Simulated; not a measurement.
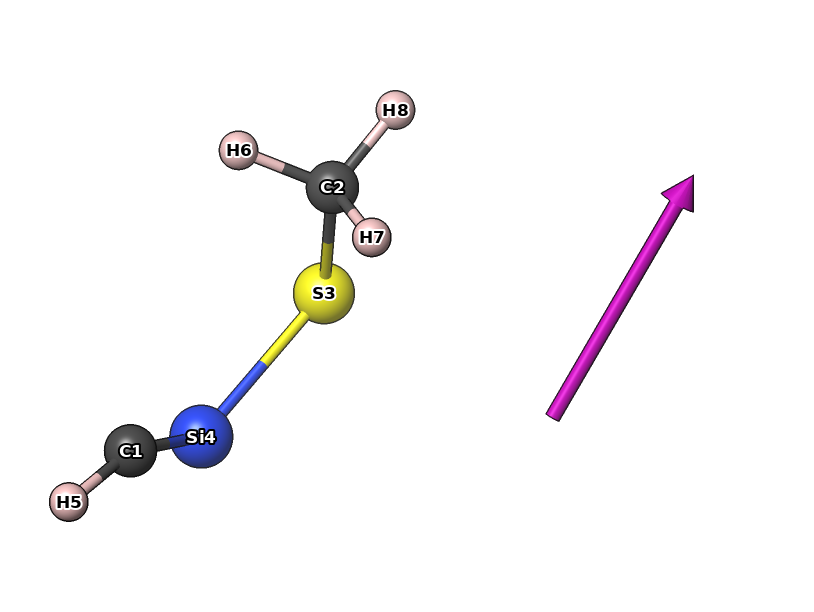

The arrow beside the molecule shows the direction of the dipole moment, from the negative to the positive end (its length means nothing). The geometry was computed by an optimisation with PBE0-D4/def2-TZVP. No frequency run is at hand to confirm it as a minimum. Properties computed with RKS PBE0-D4/def2-TZVP.

Question: Estimate the dipole moment.

Answer: 1.74 D; it points from the side of H5 to the side of H8 (the outermost atoms at the two ends).

Time and hardware: the PBE0-D4/def2-TZVP run behind this (8 atoms in its input) took 22 s of wall time on 2 threads of Arm Neoverse V2. The host was shared, so the time is rough. The program was a development build.
